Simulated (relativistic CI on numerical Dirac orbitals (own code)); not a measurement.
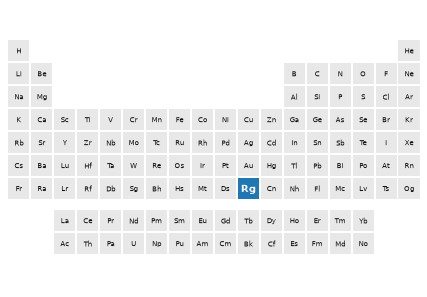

Fig. 1: The place of roentgenium in the periodic table.

Rg⁺: relativistic CI calculation

Rg⁺. Level asked for: Dirac-Coulomb-Breit CI, KLI orbitals optimised for each configuration, model QED (radiative potential, 1s self-energy scaled to tabulated hydrogen-like ionisation energies), numerical settings as typed (relativistic CI on numerical Dirac orbitals, in-house).

Outcome:

| quantity | value |
| --- | --- |
| outcome | refused by the program |
| hardware | 1 CPU thread, shared host |

What went wrong:

This input holds a deliberate fault: charge. The program refused the input; the driver noted: configuration [Rn] 5f14 6d9 7s has 110 electrons, the ion has 111.

The input:
```
atom Rg  Z=111  charge=0  electrons=111
nucleus A=282  rms_radius_fm=6.0522
hamiltonian dirac-coulomb  breit=on  qed=on  c_scale=1
orbitals kli  potential=per-configuration
slater_scale 1
correlation none
mixing on
grid step=0.0125 r_max=161.8
scf mixing=0.4 start=green max_iterations=69 tolerance=2e-08 node_fill=0.05
configurations
  [Rn] 5f14 6d9 7s
  [Rn] 5f14 6d8 7s2
  [Rn] 5f14 6d10
  [Rn] 5f14 6d9 7p
  [Rn] 5f14 6d7 7s2 7p
end
```

Launched within a batch (the task file carries these settings):
```bash
python <driver script> task.json out
```

The program writes its results to a structured record and prints no log; tables and figures of this report are taken from that record.
